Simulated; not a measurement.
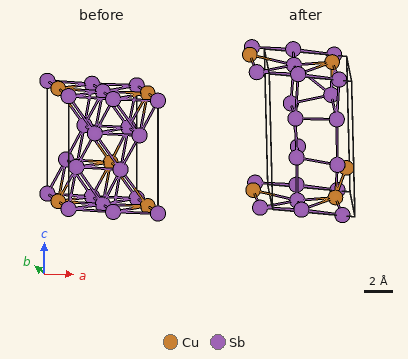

The structure of a crystal of CuSb5 (a generated structure, set up in P1) (coarse preliminary run) before (left) and after (right) a relaxation, at one scale.

A ball-and-stick model of the cell of the calculation, seen slightly off an axis.

Case: elements placed on the fcc lattice with unlike neighbours.

Theory: DFT PBE, scalar-relativistic, plane waves, PAW. Set-up: plane-wave cutoff 420 eV; k-point mesh 2 × 2 × 2; occupations gaussian; smearing width 0.1 eV; mesh shifted by (0.5, 0.5, 0.5); no spin polarisation; cell and atoms relaxed; force threshold 0.04 eV/Å; at most 50 steps.

Question: Summarise the run.

Answer: A Cu atom moves most relative to the cell: 2.29 Å along [3 −1 −1]. By element the largest moves are Cu 2.29 Å, Sb 1.20 Å. Cell: a 6.735 → 5.996 Å (−11.0 %), b 6.735 → 6.027 Å (−10.5 %), c 8.248 → 9.793 Å (+18.7 %), α 90.0° → 76.6°, β 90.0° → 96.0°, γ 120.0° → 101.0°. Volume +4.1 %. Near-neighbour distances that change, for instance: Cu–Sb 3.389 → 6.146 Å, Cu–Sb 5.818 → 3.228 Å, Cu–Sb 3.405 → 5.820 Å, Sb–Sb 3.415 → 5.612 Å. New bonds form, among them: Cu–Cu (4.74 → 2.59 Å). Among the angles between lasting bonds that change: Sb–Sb–Sb 120.2° → 176.4°, Sb–Sb–Sb 120.5° → 176.3°, Sb–Sb–Sb 60.5° → 115.6°. The space group stays P1 (No. 1). After 39 accepted moves (42 points after the start) the energy has fallen by 467 meV per atom. Largest force component: 0.49 eV/Å at the start, 0.036 eV/Å at the end. The pressure goes from −2.56 to −0.05 GPa. The line search rejected the trial step at point 29 of the run. The SCF was repeated twice at an unchanged geometry on a basis and grid sized afresh for the cell, which shifted the energy by 12.1 meV per atom at most.

Limits of the set-up: the k-point mesh is coarse for a cell with partly filled bands.

The PBE cell relaxation behind this (12 atoms in its input) took 11 min of wall time on 4 threads of Intel Xeon at 2.5 GHz (Skylake/Cascade Lake), with a peak memory of 1 GiB. Launch command: `dft run input.yaml --threads 4 --pin off --max-ram 9216MiB --backend cpu --events-out ev --progress --plain --runs-dir out`. The host was shared, and the program was a development build.
